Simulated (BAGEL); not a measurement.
# LiF (SMILES [Li][F]): CASPT2(8,8)/cc-pVTZ (density fitting with qzvpp-jkfit)

Aim: the vertical singlet–triplet gap of LiF at CASPT2(8,8)/cc-pVTZ (density fitting with qzvpp-jkfit), from 2 runs. 

Program for the calculation: BAGEL 1.2.2.

1 further run of the same task is left out (set aside as unsound or not needed).

### Step 1. The structure to begin with

LiF has 2 atoms, charge 0, and is taken as a singlet. SMILES: `[Li][F]`. Geometry: relaxed at PBE0-D4/def2-TZVP.

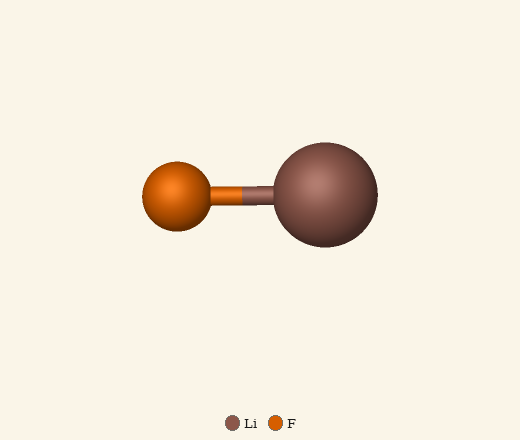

Viewed from a chosen angle; lithium brown, fluorine orange.

### Step 2. The energy at CASPT2(8,8)/cc-pVTZ (density fitting with qzvpp-jkfit)

Contents of input.json:

```json
{ "bagel": [

{
  "title": "molecule",
  "basis": "cc-pvtz.json",
  "df_basis": "qzvpp-jkfit",
  "angstrom": true,
  "geometry": [
    { "atom": "Li", "xyz": [   -0.664430,    0.218370,   -0.344950 ] },
    { "atom": "F", "xyz": [    0.664430,   -0.218370,    0.344950 ] }
  ]
},
{
  "title": "hf"
},
{
  "title": "casscf",
  "nstate": 1,
  "nact": 8,
  "nclosed": 2,
  "maxiter": 200,
  "natocc": true
},
{
  "title": "print",
  "file": "orbitals.molden",
  "orbitals": true
},
{
  "title": "smith",
  "method": "caspt2",
  "ms": true,
  "xms": true,
  "sssr": true,
  "shift": 0.0,
  "ncore": 1
}

]}
```

The basis set cc-pVTZ is read from a file made from the Basis Set Exchange's data (not shown).

Run with:

```bash
BAGEL_NUM_THREADS=1 BAGEL input.json > input.out
```

What it wrote:

```text
* using 1 threads per process

  ===============================================================
  ===============================================================

  *** Geometry ***

  { "atom" : "Li", "xyz" : [     -1.255591,      0.412659,     -0.651861 ] },
  { "atom" : "F", "xyz" : [      1.255591,     -0.412659,      0.651861 ] },

  Number of auxiliary basis functions:      128

  Since a DF basis is specified, we compute 2- and 3-index integrals:
    o Being stored without compression. Storage requirement is 0.004 GB

  Number of basis functions:       60
  Number of electrons      :       12

    * METHOD: MOLECULE                             0.02

  *** RHF ***

  === Nuclear Repulsion ===
     9.1607699988

      * DIIS with orbital gradients will be used.

  === RHF iteration (cc-pvtz.json) ===
      0       -106.76102509          0.03225729           0.00
      1       -106.84693333          0.02813714           0.00
      2       -106.97991097          0.00058088           0.00
      3       -106.98007011          0.00019745           0.00
      4       -106.98008371          0.00003248           0.00
      5       -106.98008424          0.00000712           0.00
      6       -106.98008426          0.00000178           0.00
      7       -106.98008426          0.00000034           0.00
      8       -106.98008426          0.00000010           0.00
      9       -106.98008426          0.00000001           0.00
    * SCF iteration converged.

    * Permanent dipole moment:
           (    2.157522,    -0.709086,     1.120114) a.u.

    * METHOD: HF                                   0.05

  ---------------------------
      CASSCF calculation
  ---------------------------

    * nstate   :      1
    * nclosed  :      2
    * nact     :      8
    * nvirt    :     50
  === CASSCF iteration (cc-pvtz.json) ===

    * Using the second-order algorithm

      0  0      -106.98012014     3.80e-05      0.02

      1  0      -106.98115527     1.14e-03      0.05

      2  0      -107.01889272     7.23e-03      0.06

      3  0      -107.08850599     5.78e-03      0.05

      4  0      -107.11995118     1.86e-03      0.06

      5  0      -107.12437823     5.28e-04      0.07

      6  0      -107.12447927     2.83e-04      0.08

      7  0      -107.12448916     1.41e-04      0.07

      8  0      -107.12449066     6.41e-05      0.07

      9  0      -107.12449091     2.79e-05      0.07

     10  0      -107.12449095     1.19e-05      0.08

     11  0      -107.12449096     5.05e-06      0.08

     12  0      -107.12449096     2.13e-06      0.08

     13  0      -107.12449096     8.96e-07      0.07

     14  0      -107.12449096     3.77e-07      0.07

     15  0      -107.12449096     1.59e-07      0.07

     16  0      -107.12449096     6.68e-08      0.06

     17  0      -107.12449096     2.82e-08      0.06

     18  0      -107.12449096     1.19e-08      0.06

     19  0      -107.12449096     5.03e-09      0.05

    * Second-order optimization converged. *

     guess   0:   closed 1111....             open ........

  === FCI iteration ===

      0  0      -106.97782501     1.14e-02      0.00
      1  0      -107.11463183     3.57e-03      0.00
      2  0      -107.12398472     8.26e-04      0.00
      3  0      -107.12444655     2.30e-04      0.00
      4  0      -107.12448781     6.87e-05      0.00
      5  0      -107.12449087     1.23e-05      0.00
      6  0      -107.12449096     1.74e-06      0.00
      7  0      -107.12449096     2.62e-07      0.00
      8  0      -107.12449096     4.70e-08      0.00
      9  0      -107.12449096     5.04e-09      0.00
     10  0      -107.12449096     8.24e-10      0.00
     11  0      -107.12449096     1.37e-10      0.00
     12  0 *    -107.12449096     2.05e-11      0.00

     * ci vector, state   0, <S^2> = 0.0000
       2222....    -0.9825398729
       222.2...     0.0567826195
       22.2.2..     0.0567826195
       2.22..2.     0.0510065300

    * METHOD: CASSCF                               1.34

    * METHOD: PRINT                                0.01

  === SMITH program ===

    * freezing 1 orbital

    * Approximate memory requirement for SMITH calulation per MPI process:
      o Storage requirement for T-amplitude, lambda, and residual is 0.00 GB
      o Storage requirement for MO integrals is 0.00 GB
    * Calculating and saving rdm4f

    * Zeroth order energy : state  0       -5.6522713086

    * CASPT2 iteration is performed using redundant basis

      ---- iteration ----

        0    -0.13934596     0.00943196      0.10
        1    -0.14077120     0.00254910      0.14
        2    -0.14088713     0.00047880      0.14
        3    -0.14089528     0.00017221      0.14
        4    -0.14089601     0.00002767      0.15
        5    -0.14089603     0.00000914      0.14
        6    -0.14089603     0.00000191      0.14
        7    -0.14089603     0.00000056      0.15

      -------------------

    * CASPT2 energy : state  0     -107.2653869910
        reference weight              0.9818223822

    * METHOD: SMITH                                2.10

  ===============================================================
```

Run time: 3.9 s. Hardware: 1 thread of Arm Neoverse V2, shared host; peak memory 0.29 GiB.

### Step 3. The triplet

Contents of input.json:

```json
{ "bagel" : [

{
  "title" : "molecule",
  "basis" : "cc-pvtz.json",
  "df_basis" : "qzvpp-jkfit",
  "angstrom" : true,
  "geometry" : [
    { "atom" : "Li", "xyz" : [      -0.664430,       0.218370,      -0.344950 ] },
    { "atom" : "F", "xyz" : [       0.664430,      -0.218370,       0.344950 ] }
  ]
},

{ "title" : "hf" },

{ "title" : "casscf", "nstate" : 1, "nact" : 8, "nclosed" : 2, "nspin" : 2, "maxiter" : 200, "natocc" : true },

{ "title" : "print", "file" : "orbitals.molden", "orbitals" : true },

{ "title" : "smith", "method" : "caspt2", "ms" : true, "xms" : true, "sssr" : true, "shift" : 0.0, "ncore" : 1 }

]}
```

The basis set cc-pVTZ is read from a file made from the Basis Set Exchange's data (not shown).

Run with:

```bash
BAGEL_NUM_THREADS=1 BAGEL input.json > input.out
```

What it wrote:

```text
* using 1 threads per process

  ===============================================================
  ===============================================================

  *** Geometry ***

  { "atom" : "Li", "xyz" : [     -1.255591,      0.412659,     -0.651861 ] },
  { "atom" : "F", "xyz" : [      1.255591,     -0.412659,      0.651861 ] },

  Number of auxiliary basis functions:      128

  Since a DF basis is specified, we compute 2- and 3-index integrals:
    o Being stored without compression. Storage requirement is 0.004 GB

  Number of basis functions:       60
  Number of electrons      :       12

    * METHOD: MOLECULE                             0.02

  *** RHF ***

  === Nuclear Repulsion ===
     9.1607699988

      * DIIS with orbital gradients will be used.

  === RHF iteration (cc-pvtz.json) ===
      0       -106.76102509          0.03225729           0.00
      1       -106.84693333          0.02813714           0.00
      2       -106.97991097          0.00058088           0.00
      3       -106.98007011          0.00019745           0.00
      4       -106.98008371          0.00003248           0.00
      5       -106.98008424          0.00000712           0.00
      6       -106.98008426          0.00000178           0.00
      7       -106.98008426          0.00000034           0.00
      8       -106.98008426          0.00000010           0.00
      9       -106.98008426          0.00000001           0.00
    * SCF iteration converged.

    * Permanent dipole moment:
           (    2.157522,    -0.709086,     1.120114) a.u.

    * METHOD: HF                                   0.05

  ---------------------------
      CASSCF calculation
  ---------------------------

    * nstate   :      1
    * nclosed  :      2
    * nact     :      8
    * nvirt    :     50
  === CASSCF iteration (cc-pvtz.json) ===

    * Using the second-order algorithm

      0  0      -106.67209615     6.54e-02      0.03

      1  0      -106.79960997     5.37e-03      0.07

      2  0      -106.80351389     4.82e-04      0.06

[... 223 lines of this table left out ...]

    115  0      -106.87512178     9.95e-09      0.07

    * Second-order optimization converged. *

     guess   0:   closed 111.....             open ...11...

  === FCI iteration ===

      0  0      -106.80184121     1.07e-02      0.00
      1  0      -106.87312249     2.08e-03      0.00
      2  0      -106.87508096     2.89e-04      0.00
      3  0      -106.87511977     6.06e-05      0.00
      4  0      -106.87512174     9.61e-06      0.00
      5  0      -106.87512178     1.65e-06      0.00
[... 5 lines of this table left out ...]
     11  0      -106.87512178     1.28e-10      0.00
     12  0 *    -106.87512178     3.93e-11      0.00

     * ci vector, state   0, <S^2> = 2.0000
       222aa...     0.9922819090

    * METHOD: CASSCF                               9.83

    * METHOD: PRINT                                0.01

  === SMITH program ===

    * freezing 1 orbital

    * Approximate memory requirement for SMITH calulation per MPI process:
      o Storage requirement for T-amplitude, lambda, and residual is 0.00 GB
      o Storage requirement for MO integrals is 0.00 GB
    * Calculating and saving rdm4f

    * Zeroth order energy : state  0       -7.2642597505

    * CASPT2 iteration is performed using redundant basis

      ---- iteration ----

        0    -0.14872219     0.01277413      0.22
        1    -0.15111486     0.00248201      0.22
        2    -0.15133464     0.00068383      0.22
        3    -0.15134456     0.00014956      0.21
        4    -0.15134568     0.00006146      0.23
        5    -0.15134578     0.00001460      0.23
        6    -0.15134580     0.00000666      0.23
        7    -0.15134580     0.00000213      0.22
        8    -0.15134580     0.00000126      0.22
        9    -0.15134580     0.00000075      0.22

      -------------------

    * CASPT2 energy : state  0     -107.0264675838
        reference weight              0.9778144734

    * METHOD: SMITH                                3.19

  ===============================================================
```

Wall time 14 s (1 thread of Arm Neoverse V2, shared host); peak memory 0.2 GiB.

### Step 4. What came out

Level: CASPT2(8,8)/cc-pVTZ (density fitting with qzvpp-jkfit), 1 core orbital frozen.

```
                                        quantity          value
                           singlet: total energy  -107.26539 Eh
                           triplet: total energy  -107.02647 Eh
vertical energy of the triplet above the singlet       6.501 eV
```

At this shape the triplet lies 6.50 eV (150 kcal/mol) above the singlet.
